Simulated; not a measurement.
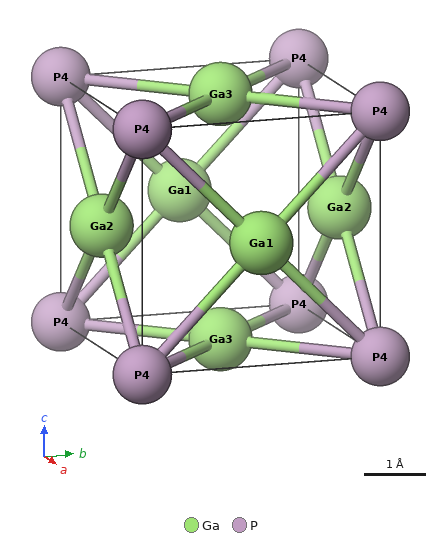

*The input geometry (ball-and-stick view of the cell of the calculation, seen slightly off an axis; atoms are numbered from 1 in the order of the input).*

**Ga$_{3}$P: single-point calculation**

Ga$_{3}$P (4 atoms in the cell), computed with DFT, PBE, plane waves, PAW, no spin polarisation.

The structure was made by swapping elements on the sites of another compound; it need not be a known phase. Figures and captions count atoms from 1; the log counts them from 0 in places.

**Input**
```yaml
crystal:
  lattice:
    - [4.1892819689, 0.0, 0.0]
    - [0.0, 4.1892819689, 0.0]
    - [0.0, 0.0, 4.1892819689]
  atoms:
    - { symbol: Ga, position: [0.0, 0.5, 0.5] }
    - { symbol: Ga, position: [0.5, 0.0, 0.5] }
    - { symbol: Ga, position: [0.5, 0.5, 0.0] }
    - { symbol: P, position: [0.0, 0.0, 0.0] }
basis:
  ecutwfc: 420
kpoints:
  mp_grid: { grid: [12, 12, 12], shift: [0.5, 0.5, 0.5] }
hamiltonian:
  xc: pbe
scf:
  occupations: { method: tetrahedron_uncorrected }
  algorithm: density_mixing
output:
  forces: true
  eigenvalues: true
  stress: true
```

Run as:
```bash
dft run input.yaml --threads 1 --pin off --max-ram 2560MiB --backend cpu --events-out ev --progress --plain --runs-dir out
```

**The program's output**
```
Engine: dft, x86_64-unknown-linux-gnu
Pseudopotentials: kind: paw
Pseudopotential: Ga, paw, valence charge 13, recommended cutoff 420 eV (normal), Ga.paw
Pseudopotential: P, paw, valence charge 5, recommended cutoff 420 eV (normal), P.paw
Functional definition: PBE
  parameter kappa = 0.804
  parameter beta = 0.06672455060314922
  exchange = pbe_x(kappa = kappa, mu = beta*pi^2/3)
  correlation = pbe_c(beta = beta)
Crystal: 4 atoms, lattice volume = 73.522 Å³
Basis set: ecut = 420 eV, 1419 PW (Γ), exchange–correlation on 60×60×60 points (8 copies of the dense FFT grid, shifted against one another)
Bands: 27, of which v1, the nominal top of the filled ones, is band 22 counted from 1 (21 counted from 0)
Symmetry: 48 space group operations
Space group: Pm-3m (ITA 221), of the structure as read, at distance tolerance 4.2e-5 Å
k-points: 56 of 1728
Non-local potential: Ga, projectors of the file, l = 0: 2, l = 1: 2, l = 2: 3, l = 3: 1
Non-local potential: P, projectors of the file, l = 0: 2, l = 1: 2, l = 2: 2
PAW form: soft (Blöchl's): semilocal exchange-correlation on the pseudo side does not see the compensation charge
PAW one-centre angular grid: Ga, 590 points (default); XC on 64 Gauss nodes
PAW one-centre angular grid: P, 110 points (default); XC on 64 Gauss nodes
Initial density: superposition of atomic densities (neutral atoms: chi_scale 0, normalization atom), corrected by the library's trained network
Initial wavefunctions: pseudopotential atomic-orbital guess
Functional: x = pbe(κ = 0.804, μ = 0.2195149727645171), c = pbe(β = 0.06672455060314922)
SCF iter   1: F=—  HF=-12104.057897 eV  |F-HF|=—  |Δ(HF+E_count)|=         —  Δρ=2.40e-3  dr2=1.09e-2  ethr=1.77e-3  ⟨swp⟩=7.6  Hψ=7102  notcnv=0
preconditioner: auto → Kerker (q_TF=auto, 2.505 Å⁻¹)  [metal: no gap  n_scr=18 (ndim 8)  ℏωp=28.7 eV  f_vac=0.000]
SCF iter   2: F=—  HF=-12104.054993 eV  |F-HF|=—  |Δ(HF+E_count)|=   2.90e-3  Δρ=1.27e-3  dr2=3.37e-3  ethr=2.47e-5  ⟨swp⟩=2.6  Hψ=3378  notcnv=0  defer=19
SCF iter   3: F=—  HF=-12104.054587 eV  |F-HF|=—  |Δ(HF+E_count)|=   4.05e-4  Δρ=7.72e-4  dr2=4.96e-4  ethr=7.66e-6  ⟨swp⟩=2.3  Hψ=3008  notcnv=0  defer=19
SCF iter   4: F=—  HF=-12104.054249 eV  |F-HF|=—  |Δ(HF+E_count)|=   3.39e-4  Δρ=3.01e-4  dr2=1.14e-4  ethr=1.13e-6  ⟨swp⟩=2.6  Hψ=3037  notcnv=0  defer=19
SCF iter   5: F=—  HF=-12104.054215 eV  |F-HF|=—  |Δ(HF+E_count)|=   3.40e-5  Δρ=1.16e-4  dr2=7.39e-6  ethr=2.60e-7  ⟨swp⟩=2.7  Hψ=3047  notcnv=0  defer=19
SCF iter   6: F=—  HF=-12104.054185 eV  |F-HF|=—  |Δ(HF+E_count)|=   2.98e-5  Δρ=1.61e-5  dr2=2.02e-7  ethr=1.68e-8  ⟨swp⟩=2.8  Hψ=3074  notcnv=0  defer=19
SCF iter   7: F=-12104.054185 eV  HF=-12104.054185 eV  |F-HF|=2.03e-9  |Δ(HF+E_count)|=   2.51e-8  Δρ=3.54e-6  dr2=8.75e-9  ethr=2.27e-10  ⟨swp⟩=4.9  Hψ=5734  notcnv=0
the Fermi level stands where the interpolated count of states jumps: at 9.386201 eV it rises by 0.003472 electrons, of which the electron count takes 0.002427; the states there are filled in part, alike; this SCF's result reports no band edges (scf.occupations.method)
SCF 1 converged in 7 iterations: F = -12104.054185 eV  dr2 = 8.75e-9
  greatest PAW one-centre occupation: 0.995 electrons in one spin orbital (limit 2), on the Ga atom at site 2 (counted from 0), in its partial waves of l = 2
SCF converged after 7 iterations
Free energy (F): -12104.054185 eV
Harris-Foulkes:  -12104.054185 eV  (|F-HF|=2.03e-9)
Internal energy: -12104.054023 eV  (E = F + TS)
E sigma→0 (E₀):  -12104.054185 eV
Entropy (-TS):   -0.000162 eV (-0.040 meV/atom)
Fermi energy:    9.386201 eV
--- Per-component energies (eV) ---
  E_band       = -95.488652
  E_kinetic    = 411.124516
  E_local      = -5693.725076  (includes V_loc(G=0)·N_el)
  E_nonlocal   = 1300.208633
  E_hartree    = 2671.785979
  E_xc         = -268.907606
  E_vxc        = -234.076995  (∫ρ·V_xc dr)
  E_paw        = -6524.769854  (= ΣΔE_a)
  E_vpaw       = -1222.592674  (= ΣTr[D̂ρ^β])
  E_aug_tail   = -0.000365  (compensation charges beyond the density's cutoff)
  E_ewald      = -3999.770249
  E_smearing   = -0.000162  (= −TS)
  E_closure    = -0.000000  (closes the sum)
  Σ components = -12104.054185   (vs F -12104.054185, Δ=0.00e0)
--- Forces (eV/Å), atoms counted from 1 ---
  atom   1  Ga     0.00000000    -0.00000000     0.00000000
  atom   2  Ga     0.00000000    -0.00000000     0.00000000
  atom   3  Ga     0.00000000    -0.00000000     0.00000000
  atom   4  P     -0.00000000     0.00000000    -0.00000000
  max |Σ_I F_I| component: 4.50e-29 eV/Å
--- Stress (GPa, compression-positive) ---
        0.091998       0.000000       0.000000
        0.000000       0.091998       0.000000
        0.000000       0.000000       0.091998
  P = ⅓ Tr σ = 0.0920 GPa (0.920 kbar)
--- Band table (eV; the first three rows and the last of 56) ---
  k-point 0: bands = ["-5.5564", "-5.5305", "-5.5289", "-5.5289", "-5.4271", "-5.4271", "-5.3080", "-5.3048", "-5.3048", "-5.2491", "-5.2491", "-5.1909", "-5.1634", "-5.1634", "-5.1614", "-2.7782", "3.4486", "5.6751", "5.6751", "6.1529", "7.4276", "7.4276", "11.7747", "12.0568", "12.0568", "14.2319", "14.2319"]
  k-point 1: bands = ["-5.5460", "-5.5276", "-5.5189", "-5.5188", "-5.4253", "-5.4190", "-5.3127", "-5.3062", "-5.3039", "-5.2562", "-5.2489", "-5.1977", "-5.1768", "-5.1751", "-5.1621", "-2.6761", "3.0871", "5.1560", "5.7917", "6.3527", "7.5145", "8.4138", "11.2508", "11.7166", "12.0131", "13.5408", "13.8806"]
  k-point 2: bands = ["-5.5269", "-5.5229", "-5.4990", "-5.4987", "-5.4219", "-5.4037", "-5.3187", "-5.3088", "-5.3046", "-5.2703", "-5.2486", "-5.2127", "-5.2019", "-5.1963", "-5.1622", "-2.4758", "2.4001", "4.9778", "6.0210", "6.5737", "7.6770", "9.4859", "10.6962", "11.0604", "11.7521", "12.8125", "13.6912"]
  k-point 55: bands = ["-5.5318", "-5.4678", "-5.4634", "-5.4634", "-5.4157", "-5.4157", "-5.4117", "-5.2935", "-5.2885", "-5.2885", "-5.2730", "-5.2730", "-5.1889", "-5.1889", "-5.1842", "0.0815", "3.7218", "4.1761", "4.1761", "4.8844", "4.8844", "4.9960", "5.8618", "14.9999", "15.1773", "15.1773", "19.1643"]
```

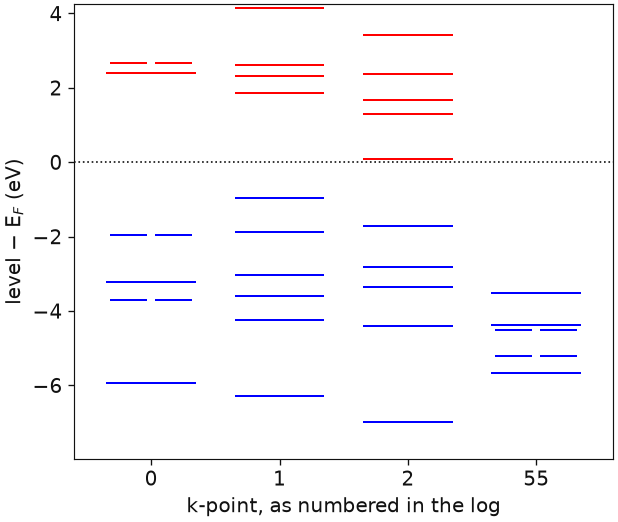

*Kohn–Sham levels near the Fermi level (dotted) at the few k-points that the log prints; levels within 0.02 eV of each other stand side by side.*

The system is metallic on the full mesh.

**Results in brief**

| quantity | value |
| --- | --- |
| outcome | converged |
| space group (tolerance 0.01 Å) | Pm-3m (221) |
| electrons treated | 44 |
| free energy | −12104.0542 eV |
| Fermi energy | 9.386 eV |
| gap on the k-point mesh | none (metallic) |
| pressure | 0.09 GPa |
| largest force (length of the vector) | under 0.001 eV/Å |
| hardware | 1 thread of Intel Xeon @ 2.50GHz (Skylake/Cascade Lake), 192 GiB of memory available, shared host |
| wall time | 11 s |
| peak memory | 0.41 GiB |

**Remarks**

Settings chosen away from the usual ones: scf.occupations.width removed; scf.occupations.method set to tetrahedron_uncorrected (from gaussian); scf.algorithm set to density_mixing; kpoints.mp_grid.shift set to [0.5, 0.5, 0.5].
